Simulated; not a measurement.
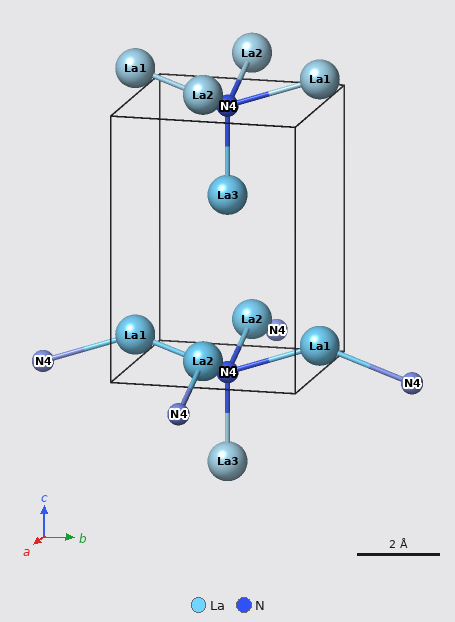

**Figure 1.** The structure as given in the input (ball-and-stick view of the cell of the calculation, seen slightly off an axis; neighbours outside the cell are drawn fainter; atoms are numbered from 1 in the order of the input). Near neighbours in the crystal (not all of them lie inside the picture): La has 2 N at 2.48 Å; La has 1 N at 2.25 Å; N has 5 La at 2.25 to 2.48 Å.

**Single-point calculation of La3N**

System: La3N (P4mm, 4 atoms in the cell).
Method: DFT, PBE, plane waves, PAW.

The structure was made by a generator, so it may or may not be a known phase.

### Input file
```yaml
crystal:
  lattice:
    - [4.6897275664, 0.0, 0.0]
    - [0.0, 4.6897275664, 0.0]
    - [0.0, 0.0, 6.7218978413]
  atoms:
    - { symbol: La, position: [0.5, 0.0, 0.1009488423] }
    - { symbol: La, position: [0.0, 0.5, 0.1009488423] }
    - { symbol: La, position: [0.5, 0.5, 0.6464519893] }
    - { symbol: "N", position: [0.5, 0.5, 0.9810150064] }
basis:
  ecutwfc: 420
kpoints:
  mp_grid: { grid: [10, 10, 8] }
hamiltonian:
  xc: pbe
scf:
  occupations: { method: gaussian, width: 0.1 }
  max_iter: 75
output:
  forces: true
  eigenvalues: true
  stress: true
magnetization:
  spin_polarized: [1, 2]
```

Run on 1 thread of Arm Neoverse V2, 24 GiB of memory available, shared host.

Command:
```bash
dft run input.yaml --threads 1 --pin off --max-ram 2560MiB --backend cpu --events-out ev --progress --plain --runs-dir out
```

### Log
```
Error: YAML parse error: error: line 25 column 19: expected string scalar
  --> <input>:25:19
   |
23 |   stress: true
24 | magnetization:
25 |   spin_polarized: [1, 2]
   |                   ^ expected string scalar
```

### Outcome

```json
{"quantity": "outcome", "value": "refused by the program"}
{"quantity": "space group (tolerance 0.01 Å)", "value": "P4mm (99)"}
```

### Diagnosis

This input holds a deliberate fault: a value of the wrong type (`magnetization.spin_polarized`). The program refused the input: “YAML parse error: error: line 25 column 19: expected string scalar --> <input>:25:19 | 23 | stress: true 24 | magnetization: 25 | spin_polarized: [1, 2] | ^ expected string scalar”

Run time: the run behind this (4 atoms in its input) lasted 0.02 s of wall time on one thread of Arm Neoverse V2. The machine was shared with other jobs. The program was a development build.
